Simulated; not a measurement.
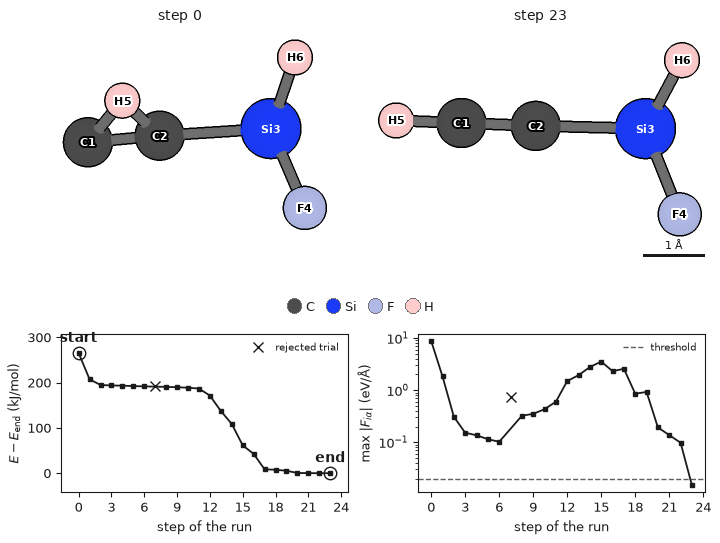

First and last geometry of a relaxation of C2H2FSi (multiplicity 2), with the history of the run. A ball-and-stick model, seen from a free direction.

The run was meant to prepare an end point of a later path (hydrogen shift) calculation, from a guessed geometry; whether the relaxed structure still is that end point isn't judged here.

Theory: UKS PBE-D4/def2-SVP.

Input file:
```yaml
crystal:
  periodic: [false, false, false]
  atoms:
    - { symbol: C, position_ang: [0.1611, -0.7167, -1.6032] }
    - { symbol: C, position_ang: [0.1984, -0.2238, -0.5061] }
    - { symbol: Si, position_ang: [0.3036, 0.4798, 1.2092] }
    - { symbol: F, position_ang: [-0.4787, -0.4111, 2.2057] }
    - { symbol: H, position_ang: [-0.42801, 0.30288, -1.22605] }
    - { symbol: H, position_ang: [-0.1708, 1.8895, 1.2641] }
magnetization:
  spin_polarized: true
  initial_magnetization: 1
basis:
  gaussian: { orbitals: def2-SVP }
hamiltonian:
  xc: pbe
  dispersion: d4
relax:
  f_tol: 0.02
  max_steps: 50
output:
  orbitals: {}
```

Run as
```bash
dft run input.yaml --threads 2 --pin off --max-ram 3072MiB --backend cpu --events-out ev --progress --plain --runs-dir out
```

Question: Read the history and describe the run.

Answer: It converged. The atom that moves furthest after the best rigid fit is H5 (1.56 Å). By element the largest moves are H 1.56 Å, C 0.53 Å, F 0.27 Å, Si 0.24 Å. Some distances before and after: C2–H5 1.090 → 2.316 Å, C1–H5 1.236 → 1.083 Å, Si3–F4 1.549 → 1.643 Å, C2–Si3 1.857 → 1.819 Å. Bonds break, among them: C2–H5 (1.09 → 2.32 Å). Bond angles that change, for instance: C2–C1–H5 53.1° → 179.1°, C1–C2–Si3 177.6° → 172.9°, F4–Si3–H6 111.1° → 108.6°. The energy falls by 265.6 kJ/mol in 22 accepted moves (23 points after the start). Largest force component: 8.8 eV/Å at the start, 0.015 eV/Å at the end. The line search rejected the trial step at point 7 of the run, counted from 0. The run took 23 s on 2 threads of Intel(R) Xeon(R) Platinum 8488C (Sapphire Rapids), with other jobs on the host, peak memory 0.17 GiB.
